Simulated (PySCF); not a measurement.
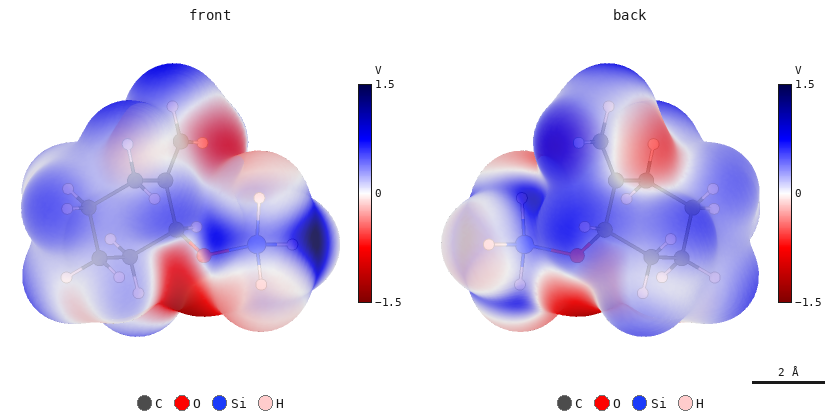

*C$_{7}$H$_{14}$OSi. The molecular electrostatic potential painted on the density surface at 0.002 e/bohr³, seen from the front and from behind; red is negative and blue positive.*

Geometry: GFN2-xTB.

Computed with PBE0/pcSseg-1, SCF density, gas phase, non-relativistic (PySCF).

```csv
atom,x (Å),y (Å),z (Å)
C,-0.1831,2.3639,0.0077
C,-0.1969,1.0436,0.0681
C,-0.8761,0.2598,1.1487
C,-1.8992,-0.6966,0.5304
C,-1.2161,-1.6084,-0.4829
C,-0.5475,-0.7837,-1.5782
C,0.4755,0.1839,-0.9719
O,1.5211,-0.5664,-0.4062
Si,2.8770,-0.0588,0.3084
H,-0.6708,2.9702,0.7528
H,0.3153,2.8928,-0.7877
H,-1.3576,0.9317,1.8612
H,-0.1225,-0.3278,1.6803
H,-2.3679,-1.2926,1.3159
H,-2.6805,-0.1158,0.0341
H,-1.9449,-2.2888,-0.9279
H,-0.4541,-2.2061,0.0205
H,-0.0369,-1.4394,-2.2856
H,-1.2953,-0.2008,-2.1202
H,0.8914,0.8230,-1.7647
H,3.7186,0.7025,-0.6205
H,2.6104,0.7945,1.4715
H,3.4353,-1.3536,0.6669
```

**Where is the surface potential most negative and most positive?**

The most negative region (about −1.2 V) lies over O8, the most positive (about +1.4 V) over Si9. O8 is a likely acceptor of a hydrogen bond.

The PBE0/pcSseg-1 NMR shielding run behind this (23 atoms in its input) needed 1.8 min on one thread (processor not recorded).
